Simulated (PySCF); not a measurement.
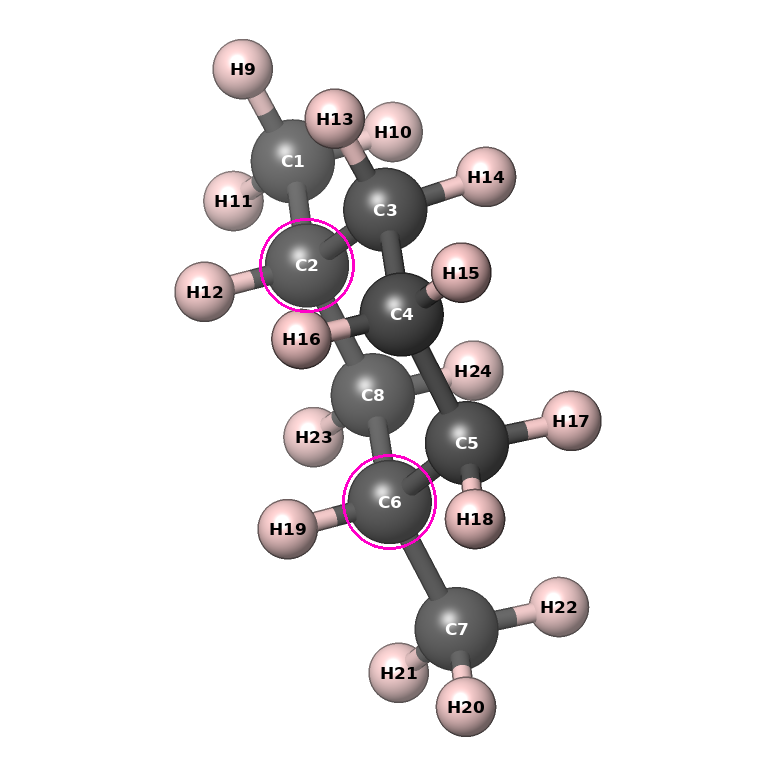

Depth is shown by fading: the farther an atom, the more it takes the colour of the background. Circles mark the stereogenic atoms. The geometry was computed by an optimisation with PBE0-D3(BJ)/def2-SVP. No frequency run is at hand to confirm it as a minimum.

Q: What are the Cahn–Ingold–Prelog descriptors?

A: C2: R (priorities C8 > C3 > C1 > H12); C6: S (priorities C8 > C5 > C7 > H19).

Timing: the PBE0-D3(BJ)/def2-SVP geometry optimisation behind this (24 atoms in its input) took 94 s on one thread (processor not recorded).
